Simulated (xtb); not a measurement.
# GFN2-xTB run of CH6BrGaSi (SMILES C[SiH2][GaH][Br])

What is the vertical singlet–triplet gap of CH6BrGaSi at GFN2-xTB? 

The calculation is run with xtb 6.7.1.

15 further runs of the same task are left out: 15 set aside as unsound or not needed.

### 1 The system as given

CH6BrGaSi has 10 atoms, charge 0, and is taken as a singlet. SMILES: `C[SiH2][GaH][Br]`. Geometry: a GFN2-xTB relaxation, a rough one for these elements and not checked as a minimum. This is one conformer, not always the lowest.

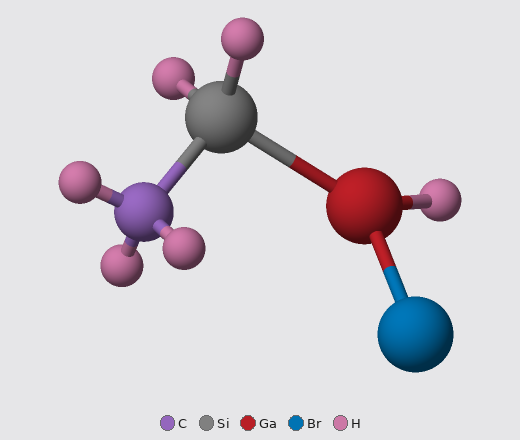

Viewed from a chosen angle; carbon purple, silicon grey, gallium red, bromine blue, hydrogen pink.

### 2 Energy and forces at GFN2-xTB

Input file detailed.inp:

```
$chrg 0
$spin 0
$end
```

Input file start.xyz:

```xyz
10

C     -0.30742000     1.22662000    -0.82802000
Si     0.18808000    -0.61570000    -0.82404000
Ga     0.16750000    -1.15510000     1.54292000
Br     0.65244000     0.43090000     3.15927000
H      0.32034000     1.78896000    -0.13559000
H     -0.21082000     1.68332000    -1.80808000
H     -1.33935000     1.34738000    -0.50253000
H     -0.78887000    -1.41594000    -1.58319000
H      1.53511000    -0.79134000    -1.40239000
H     -0.21702000    -2.49911000     2.38166000
```

On the command line:

```
$ xtb start.xyz --json -I detailed.inp --grad --gfn 2 | tee run.log
```

The program printed:

```text
* xtb version 6.7.1
[...]
          :  # basis functions                  40          :
[...]
          :  # electrons                        24          :
[...]
          :  Hamiltonian                  GFN2-xTB          :
[...]
          :  net charge                          0          :
          :  unpaired electrons                  0          :
[...]
   *** convergence criteria satisfied after 16 iterations ***
[...]
         ::                     SUMMARY                     ::
         :::::::::::::::::::::::::::::::::::::::::::::::::::::
         :: total energy             -12.264022341812 Eh    ::
         :: gradient norm              0.000832346061 Eh/a0 ::
         :: HOMO-LUMO gap              3.926453629605 eV    ::
         ::.................................................::
         :: SCC energy               -12.352708221062 Eh    ::
         :: -> isotropic ES            0.028281864621 Eh    ::
         :: -> anisotropic ES         -0.001562884182 Eh    ::
         :: -> anisotropic XC         -0.012699691552 Eh    ::
         :: -> dispersion             -0.006769878692 Eh    ::
         :: repulsion energy           0.088685879250 Eh    ::
         :: add. restraining           0.000000000000 Eh    ::
         :: total charge               0.000000000000 e     ::
         :::::::::::::::::::::::::::::::::::::::::::::::::::::
[...]
        12        2.0000           -0.3896821             -10.6038 (HOMO)
        13                         -0.2453876              -6.6773 (LUMO)
[...]
     #   Z          covCN         q      C6AA      α(0)
     1   6 C        3.648    -0.194    24.709     7.142
     2  14 Si       3.625     0.447    99.084    19.100
     3  31 Ga       2.611     0.042   217.705    33.089
     4  35 Br       0.815    -0.163   189.251    22.180
     5   1 H        0.924     0.058     2.223     2.332
     6   1 H        0.925     0.041     2.434     2.440
     7   1 H        0.925     0.043     2.414     2.430
     8   1 H        0.915    -0.069     4.581     3.348
     9   1 H        0.915    -0.067     4.538     3.332
    10   1 H        0.874    -0.137     7.107     4.174
[...]
     #   Z sym  total        # sym  WBO       # sym  WBO       # sym  WBO
 ---------------------------------------------------------------------------
     1   6 C    3.984 --     6 H    0.985     7 H    0.973     5 H    0.967
                             2 Si   0.900
     2  14 Si   3.597 --     1 C    0.900     8 H    0.841     9 H    0.838
                             3 Ga   0.752    10 H    0.152
     3  31 Ga   3.057 --     4 Br   1.268    10 H    0.765     2 Si   0.752
     4  35 Br   1.419 --     3 Ga   1.268
     5   1 H    0.997 --     1 C    0.967
     6   1 H    0.997 --     1 C    0.985
     7   1 H    0.998 --     1 C    0.973
     8   1 H    0.995 --     2 Si   0.841
     9   1 H    0.996 --     2 Si   0.838
    10   1 H    0.980 --     3 Ga   0.765     2 Si   0.152
 ---------------------------------------------------------------------------
[...]
molecular dipole:
                 x           y           z       tot (Debye)
 q only:       -0.041       0.172      -1.677
   full:       -0.432      -0.864      -2.606       7.063
molecular quadrupole (traceless):
[...]
          | TOTAL ENERGY              -12.264022341812 Eh   |
          | GRADIENT NORM               0.000832346061 Eh/α |
          | HOMO-LUMO GAP               3.926453629605 eV   |
           -------------------------------------------------
[...]
```

Standard error:

```text
normal termination of xtb
```

Wall time 0.05 s (1 thread of Intel Xeon Platinum 8259CL at 2.50GHz (Skylake/Cascade Lake), shared host).

### 3 The triplet

Input file .CHRG:

```
0
```

Input file .UHF:

```
2
```

Input file struc.tmol:

```
$coord
     -0.580939605232      2.317975858988     -1.564731025713  c
      0.355419689520     -1.163504374932     -1.557209915737  si
      0.316529125875     -2.182822646555      2.915696232208  ga
      1.232932912751      0.814282987101      5.970155053746  br
      0.605354866763      3.380644447911     -0.256227965238  h
     -0.398392061594      3.181013780105     -3.416776011413  h
     -2.531004685018      2.546179185798     -0.949644069408  h
     -1.490748247934     -2.675738808903     -2.991795503246  h
      2.900937471174     -1.495415871461     -2.650133019914  h
     -0.410108363566     -4.722633455314      4.500685121976  h
$end
```

On the command line:

```
$ xtb struc.tmol --grad --gfn 2 --json | tee struc.out
```

The program printed:

```text
* xtb version 6.7.1
[...]
          :  # basis functions                  40          :
[...]
          :  # electrons                        24          :
[...]
          :  Hamiltonian                  GFN2-xTB          :
[...]
          :  net charge                          0          :
          :  unpaired electrons                  2          :
[...]
   *** convergence criteria satisfied after 16 iterations ***
[...]
         ::                     SUMMARY                     ::
         :::::::::::::::::::::::::::::::::::::::::::::::::::::
         :: total energy             -12.117616951225 Eh    ::
         :: gradient norm              0.077045415540 Eh/a0 ::
         :: HOMO-LUMO gap              0.355170994353 eV    ::
         ::.................................................::
         :: SCC energy               -12.206302830472 Eh    ::
         :: -> isotropic ES            0.017349986085 Eh    ::
         :: -> anisotropic ES          0.000168786952 Eh    ::
         :: -> anisotropic XC         -0.011064833884 Eh    ::
         :: -> dispersion             -0.006629508587 Eh    ::
         :: repulsion energy           0.088685879247 Eh    ::
         :: add. restraining           0.000000000000 Eh    ::
         :: total charge              -0.000000000145 e     ::
         :::::::::::::::::::::::::::::::::::::::::::::::::::::
[...]
        13        0.9990           -0.2430181              -6.6129 (HOMO)
        14        0.0010           -0.2299658              -6.2577 (LUMO)
[...]
     #   Z          covCN         q      C6AA      α(0)
     1   6 c        3.648    -0.181    24.429     7.102
     2  14 si       3.625     0.405   100.153    19.202
     3  31 ga       2.611     0.015   218.416    33.143
     4  35 br       0.815    -0.163   189.226    22.178
     5   1 h        0.924     0.050     2.316     2.380
     6   1 h        0.925     0.048     2.350     2.397
     7   1 h        0.925     0.040     2.444     2.445
     8   1 h        0.915    -0.065     4.482     3.311
     9   1 h        0.915    -0.064     4.453     3.301
    10   1 h        0.874    -0.085     5.087     3.531
[...]
     #   Z sym  total        # sym  WBO       # sym  WBO       # sym  WBO
 ---------------------------------------------------------------------------
     1   6 c    3.983 --     6 h    0.978     7 h    0.975     5 h    0.973
                             2 si   0.858
     2  14 si   3.229 --     1 c    0.858     8 h    0.841     9 h    0.837
                             3 ga   0.598
     3  31 ga   2.843 --     4 br   1.275    10 h    0.734     2 si   0.598
     4  35 br   1.450 --     3 ga   1.275    10 h    0.123
     5   1 h    0.997 --     1 c    0.973
     6   1 h    0.996 --     1 c    0.978
     7   1 h    0.998 --     1 c    0.975
     8   1 h    0.994 --     2 si   0.841
     9   1 h    0.995 --     2 si   0.837
    10   1 h    0.910 --     3 ga   0.734     4 br   0.123
 ---------------------------------------------------------------------------
[...]
molecular dipole:
                 x           y           z       tot (Debye)
 q only:       -0.091       0.039      -1.507
   full:       -0.495      -0.865      -2.325       6.430
molecular quadrupole (traceless):
[...]
          | TOTAL ENERGY              -12.117616951225 Eh   |
          | GRADIENT NORM               0.077045415540 Eh/α |
          | HOMO-LUMO GAP               0.355170994353 eV   |
           -------------------------------------------------
[...]
```

Standard error:

```text
normal termination of xtb
```

Run time: 0.051 s. Hardware: 1 thread of Intel Xeon Platinum 8259CL at 2.50GHz (Skylake/Cascade Lake), shared host.

### 4 What came out

At GFN2-xTB:

| quantity | value |
| --- | --- |
| singlet: total energy | -12.26402 Eh |
| singlet: dipole moment | 7.06 D |
| singlet: HOMO energy | -10.60 eV |
| singlet: LUMO energy | -6.68 eV |
| singlet: HOMO–LUMO gap | 3.93 eV |
| singlet: dispersion energy | -17.77 kJ/mol |
| singlet: largest force on an atom | 0.031 eV/Å |
| singlet: mean polarisability (D4 model) | 99.6 bohr³ |
| triplet: total energy | -12.11762 Eh |
| triplet: dipole moment | 6.43 D |
| triplet: HOMO energy (partly filled) | -6.61 eV |
| triplet: LUMO energy | -6.26 eV |
| triplet: dispersion energy | -17.41 kJ/mol |
| triplet: largest force on an atom | 3.205 eV/Å |
| triplet: mean polarisability (D4 model) | 99.0 bohr³ |
| vertical energy of the triplet above the singlet | 3.984 eV |

What this shows: The method runs without spin polarisation, so open shells lack the exchange term that lowers high spin: such gaps come out too high and can have the wrong sign. At this shape the triplet lies 3.98 eV (384 kJ/mol) above the singlet. Mulliken charges (singlet) run from -0.19 on C1 to +0.45 on Si2. Mulliken charges (triplet) run from -0.18 on C1 to +0.40 on Si2.
